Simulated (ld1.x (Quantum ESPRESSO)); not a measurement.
**Tungsten: generating and testing a PAW potential**

Task: generate the file, and judge it by its errors in other configurations, its logarithmic derivatives, its ghosts and its cutoff.

Method: ld1.x (Quantum ESPRESSO) 7.5, LDA (PW92), scalar-relativistic.

## 1. The design

The settings as typed:

```json
{"element": "tungsten (W, Z = 74)", "type": "PAW", "frozen core": "[Kr] 4d10", "valence charge": "28", "reference configuration": "4f14 5s2 5p6 5d4 6s1 6p1", "partial waves": "5s (bound): rcut 1.35, rcutus 1.65 bohr; 6s (bound): rcut 1.35, rcutus 1.65 bohr; 5p (bound): rcut 1.65, rcutus 1.80 bohr; 6p (bound): rcut 1.65, rcutus 1.80 bohr; 5d (bound): rcut 1.90, rcutus 2.40 bohr; 5d channel at 3.35 Ry: rcut 1.90, rcutus 2.40 bohr; 4f (bound): rcut 0.85, rcutus 1.20 bohr; 4f channel at -2.05 Ry: rcut 0.85, rcutus 1.20 bohr", "local potential": "all-electron potential smoothed inside 1.00 bohr (lloc = -2)", "core correction": "a·sin(br)/r model core inside 1.05 bohr", "augmentation charge": "PSQ, inside the norm-conserving radii"}
```

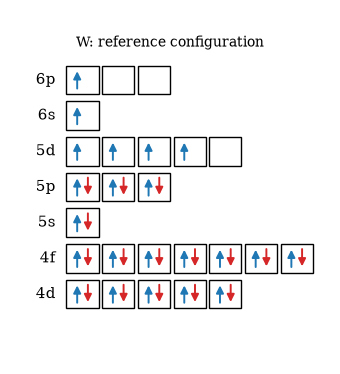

The outer shells as boxes. The arrows follow Hund's rule for the drawing; the calculation itself is spin-unpolarised.

An earlier all-electron run gives the scale for the radii.

All-electron outer shells of the reference configuration (LDA (PW92), scalar-relativistic, ld1.x):

```json
{"shell": "4p", "level (eV)": "-424.57", "outermost node (bohr)": "0.24", "outermost maximum (bohr)": "0.44"}
{"shell": "4d", "level (eV)": "-239.86", "outermost node (bohr)": "0.22", "outermost maximum (bohr)": "0.45"}
{"shell": "5s", "level (eV)": "-80.90", "outermost node (bohr)": "0.53", "outermost maximum (bohr)": "0.96"}
{"shell": "5p", "level (eV)": "-44.99", "outermost node (bohr)": "0.57", "outermost maximum (bohr)": "1.09"}
{"shell": "4f", "level (eV)": "-35.07", "outermost node (bohr)": "–", "outermost maximum (bohr)": "0.43"}
{"shell": "6s", "level (eV)": "-6.97", "outermost node (bohr)": "1.28", "outermost maximum (bohr)": "2.61"}
{"shell": "5d", "level (eV)": "-6.10", "outermost node (bohr)": "0.63", "outermost maximum (bohr)": "1.49"}
{"shell": "6p", "level (eV)": "-2.25", "outermost node (bohr)": "1.53", "outermost maximum (bohr)": "3.61"}
```

## 2. The generation run

Input file W.in:

```
 &input
   title='W', zed=74., rel=1, dft='PW', iswitch=3,
   config='[Xe] 4f14 5d4 6s1 6p1',
   nld=4, rlderiv=2.60, eminld=-8.0, emaxld=5.0, deld=0.04
 /
 &inputp
   pseudotype=3, lpaw=.true., tm=.true., lloc=-2, rcloc=1.00,
   nlcc=.true., rcore=1.05,
   which_augfun='PSQ', rmatch_augfun_nc=.true.,
   file_pseudopw='W.UPF', file_wfcaegen='ae.wfc', file_wfcncgen='nc.wfc', file_beta='beta', file_chi='chi', file_wfcusgen='us.wfc'
 /
8
5S  1  0   2.00   0.00  1.35  1.65  0.0
6S  2  0   1.00   0.00  1.35  1.65  0.0
5P  2  1   6.00   0.00  1.65  1.80  0.0
6P  3  1   1.00   0.00  1.65  1.80  0.0
5D  3  2   4.00   0.00  1.90  2.40  0.0
5D  3  2   0.00   3.35  1.90  2.40  0.0
4F  4  3  14.00   0.00  0.85  1.20  0.0
4F  4  3   0.00  -2.05  0.85  1.20  0.0
 &test
   configts(1)='4f14 5s2 5p6 5d4 6s1 6p1'
 /
```

The run is started by

```sh
$ ld1.x < W.in > W.out
```

The output, W.out (without the banner and most projector matrices):

```text
     Program LD1 v.7.5
     --------------------------- All-electron run ----------------------------

     W
     scalar relativistic calculation

     atomic number is 74.00
     dft =PW   lsd =0 sic =0 latt =0  beta=0.20 tr2=1.0E-14
     Exchange-correlation= PW
                           (   1   4   0   0   0   0   0)
     mesh =1273 r(mesh) =  99.08072 a.u. xmin = -7.00 dx = 0.01250
     1 Ry =  13.60569312 eV, c = 137.03599908

     n l     nl                  e(Ry)          e(Ha)          e(eV)
     1 0     1S 1( 2.00)     -5103.8435     -2551.9217    -69441.3281
     2 0     2S 1( 2.00)      -881.0961      -440.5480    -11987.9231
     2 1     2P 1( 6.00)      -770.8411      -385.4206    -10487.8276
     3 0     3S 1( 2.00)      -202.9760      -101.4880     -2761.6294
     3 1     3P 1( 6.00)      -170.3321       -85.1660     -2317.4859
     4 0     4S 1( 2.00)       -41.9175       -20.9587      -570.3164
     4 1     4P 1( 6.00)       -31.2054       -15.6027      -424.5712
     3 2     3D 1(10.00)      -132.7279       -66.3639     -1805.8547
     5 0     5S 1( 2.00)        -5.9464        -2.9732       -80.9049
     5 1     5P 1( 6.00)        -3.3068        -1.6534       -44.9909
     4 2     4D 1(10.00)       -17.6296        -8.8148      -239.8623
     4 3     4F 1(14.00)        -2.5775        -1.2887       -35.0686
     5 2     5D 1( 4.00)        -0.4486        -0.2243        -6.1040
     6 0     6S 1( 1.00)        -0.5123        -0.2561        -6.9700
     6 1     6P 1( 1.00)        -0.1655        -0.0827        -2.2512

     final scf error:  8.2E-15 reached in  28 iterations

     Etot =  -32265.853634 Ry,  -16132.926817 Ha, -438999.302891 eV

     Ekin =   35550.142616 Ry,   17775.071308 Ha,  483684.330915 eV
     Encl =  -79792.688250 Ry,  -39896.344125 Ha,-1085634.829787 eV
     Eh   =   12603.124853 Ry,    6301.562426 Ha,  171474.249137 eV
     Exc  =    -626.432853 Ry,    -313.216426 Ha,   -8523.053156 eV

     normalization and overlap integrals

     s(1S/1S) =  1.000000  <r> =   0.0184  <r2> =    0.0005  r(max) =   0.0115
     s(2S/2S) =  1.000000  <r> =   0.0776  <r2> =    0.0071  r(max) =   0.0661
     s(2P/2P) =  1.000000  <r> =   0.0695  <r2> =    0.0059  r(max) =   0.0541
     s(3S/3S) =  1.000000  <r> =   0.2012  <r2> =    0.0463  r(max) =   0.1865
     s(3P/3P) =  1.000000  <r> =   0.2014  <r2> =    0.0470  r(max) =   0.1842
     s(4S/4S) =  1.000000  <r> =   0.4498  <r2> =    0.2284  r(max) =   0.4204
     s(4P/4P) =  1.000000  <r> =   0.4783  <r2> =    0.2603  r(max) =   0.4419
     s(3D/3D) =  1.000000  <r> =   0.1824  <r2> =    0.0390  r(max) =   0.1490
     s(5S/5S) =  1.000000  <r> =   1.0662  <r2> =    1.2781  r(max) =   0.9593
     s(5P/5P) =  1.000000  <r> =   1.2485  <r2> =    1.7693  r(max) =   1.0870
     s(4D/4D) =  1.000000  <r> =   0.5116  <r2> =    0.3034  r(max) =   0.4531
     s(4F/4F) =  1.000000  <r> =   0.6077  <r2> =    0.4643  r(max) =   0.4257
     s(5D/5D) =  1.000000  <r> =   2.0179  <r2> =    4.9390  r(max) =   1.4858
     s(6S/6S) =  1.000000  <r> =   3.0881  <r2> =   10.8691  r(max) =   2.6076
     s(6P/6P) =  1.000000  <r> =   4.5093  <r2> =   23.6357  r(max) =   3.6090

     ------------------------ End of All-electron run ------------------------

     --------------------- Generating PAW atomic setup --------------------

      Generating local potential from pseudized AE potential:
      Matching radius rcloc =   1.0000
      Enforcing V''(0)=0 (lloc=-2)

      Local pseudo, rcloc= 0.996 Estimated cut-off energy=    31.72 Ry

      Computing core charge for nlcc:

       r > 1.06 : true rho core
       r < 1.06 : rho core = a sin(br)/r    a=   3.46  b=   2.67

      Integrated core pseudo-charge :   1.59
      Wfc-us  5S rcutus= 1.642  Estimated cut-off energy=    20.29 Ry
      Wfc-us  6S rcutus= 1.642  Estimated cut-off energy=    40.44 Ry
      Wfc-us  5P rcutus= 1.815  Estimated cut-off energy=    25.59 Ry
      Wfc-us  6P rcutus= 1.815  Estimated cut-off energy=    45.97 Ry
      Wfc-us  5D rcutus= 2.389  Estimated cut-off energy=    20.33 Ry
      Wfc-us  5D rcutus= 2.389  Estimated cut-off energy=    18.55 Ry
      Wfc-us  4F rcutus= 1.186  Estimated cut-off energy=   115.13 Ry
      Wfc-us  4F rcutus= 1.186  Estimated cut-off energy=   131.20 Ry

     Required augmentation: PSQ   radius:    2.400000

     Q pseudized with Bessel functions
     Expected ecutrho=     758.7328 due to l1=  3   l2=  3

     Estimated PAW energy =-1290.035854 Ryd

     The PAW screened D coefficients
    20.12093     8.65292     0.00000     0.00000     0.00000     0.00000
     0.00000     0.00000
     8.65292     3.66251     0.00000     0.00000     0.00000     0.00000
     0.00000     0.00000
     0.00000     0.00000     3.74001     1.81707     0.00000     0.00000
     0.00000     0.00000
     0.00000     0.00000     1.81707     0.68936     0.00000     0.00000
     0.00000     0.00000
     0.00000     0.00000     0.00000     0.00000     0.11205     0.12221
     0.00000     0.00000
     0.00000     0.00000     0.00000     0.00000     0.12221     0.56492
     0.00000     0.00000
     0.00000     0.00000     0.00000     0.00000     0.00000     0.00000
    -4.49453    -2.26404
     0.00000     0.00000     0.00000     0.00000     0.00000     0.00000
    -2.26404    -1.14058

     The PAW descreened D coefficients (US)
     1.42627     0.06935     0.00000     0.00000     0.00000     0.00000
     0.00000     0.00000
     0.06935    -1.17665     0.00000     0.00000     0.00000     0.00000
     0.00000     0.00000
     0.00000     0.00000     2.50862    -5.27603     0.00000     0.00000
     0.00000     0.00000
     0.00000     0.00000    -5.27603    -0.74243     0.00000     0.00000
     0.00000     0.00000
     0.00000     0.00000     0.00000     0.00000     0.31491     2.05977
     0.00000     0.00000
     0.00000     0.00000     0.00000     0.00000     2.05977     4.00527
     0.00000     0.00000
     0.00000     0.00000     0.00000     0.00000     0.00000     0.00000
    15.91756     8.64341
     0.00000     0.00000     0.00000     0.00000     0.00000     0.00000
     8.64341     4.69216

     ------------------- End of pseudopotential generation -------------------

     [... the all-electron block is printed once more ...]


     Computing logarithmic derivative in   2.59142
     Computing logarithmic derivative in   2.59142
     Computing the partial wave expansion
     R is outside the sphere for l=    0 j= 0.00
     R is outside the sphere for l=    0 j= 0.00
     R is outside the sphere for l=    1 j= 0.00
     R is outside the sphere for l=    1 j= 0.00
     R is outside the sphere for l=    2 j= 0.00
     R is outside the sphere for l=    2 j= 0.00
     R is outside the sphere for l=    3 j= 0.00
     R is outside the sphere for l=    3 j= 0.00

     ---------------------- Testing the pseudopotential ----------------------

     W
     scalar relativistic calculation

     atomic number is 74.00   valence charge is 28.00
     dft = SLA  PW   NOGX NOGC   lsd =0 sic =0 latt =0  beta=0.20 tr2=1.0E-14
     mesh =1273 r(mesh) =  99.08072 xmin = -7.00 dx = 0.01250

     n l     nl             e AE (Ry)        e PS (Ry)    De AE-PS (Ry)
     4 3     4F   1(14.00)       -2.57750       -2.57729       -0.00020
     1 0     5S   1( 2.00)       -5.94640       -5.94629       -0.00011
     2 1     5P   1( 6.00)       -3.30677       -3.30668       -0.00009
     3 2     5D   1( 4.00)       -0.44864       -0.44861       -0.00003
     2 0     6S   1( 1.00)       -0.51228       -0.51227       -0.00001
     3 1     6P   1( 1.00)       -0.16546       -0.16546       -0.00000

     eps = 2.3E-15  iter = 11

     Etot =  -32265.853634 Ry,  -16132.926817 Ha, -438999.302891 eV
     Etotps = -1290.035902 Ry,    -645.017951 Ha,  -17551.832597 eV

     Ekin =    1283.920652 Ry,     641.960326 Ha,   17468.630387 eV
     Encl =   -2641.814890 Ry,   -1320.907445 Ha,  -35943.722680 eV
     Ehrt =     694.291436 Ry,     347.145718 Ha,    9446.316222 eV
     Ecxc =    -626.433100 Ry,    -313.216550 Ha,   -8523.056526 eV
     (Ecc =      -1.776791 Ry,      -0.888396 Ha,     -24.174473 eV)

     ---------------------- End of pseudopotential test ----------------------
```

Wall time 3.6 s (1 thread of Neoverse-V1, shared host). (Generation and the later configuration tests together.)

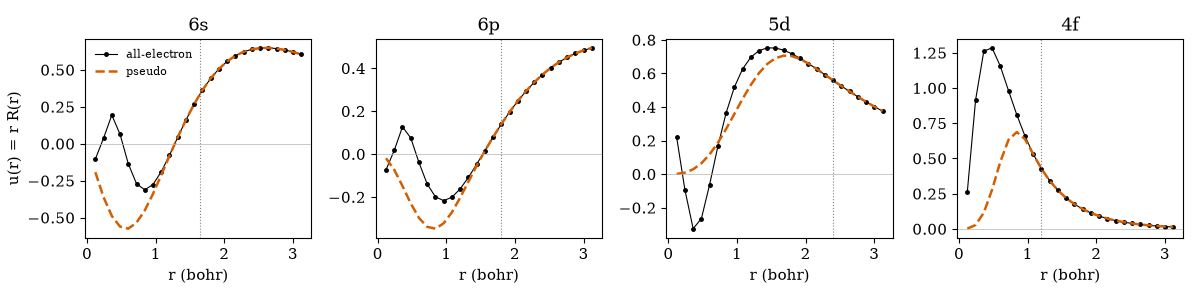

All-electron and pseudo partial waves (6s, 6p, 5d, 4f), with the matching radii dotted. The curves join 26 sampled radii, too few to resolve the innermost nodes.

(Part 1 of 2 ends here.)
